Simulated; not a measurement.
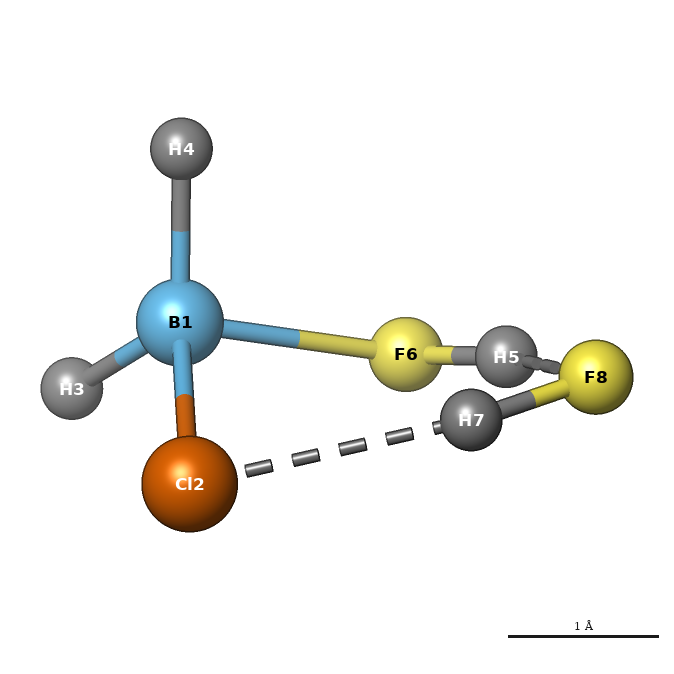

Broken lines mark hydrogen bonds. Computed geometry: PBE0-D4/def2-TZVP optimisation.

Tabulate the hydrogen bonds (donors O, N, F, S, Cl) with their geometry.

```json
{"D–H···A": "F6–H5···F8", "D–H (Å)": "0.99", "H···A (Å)": "1.42", "angle (°)": "162", "kind": "intermolecular"}
{"D–H···A": "F8–H7···Cl2", "D–H (Å)": "0.97", "H···A (Å)": "1.94", "angle (°)": "148", "kind": "intermolecular"}
```

The PBE0-D4/def2-TZVP run behind this (8 atoms in its input) took 48 s of wall time on 4 threads of Intel Xeon at 2.5 GHz. The host was shared, and the program was a development build.
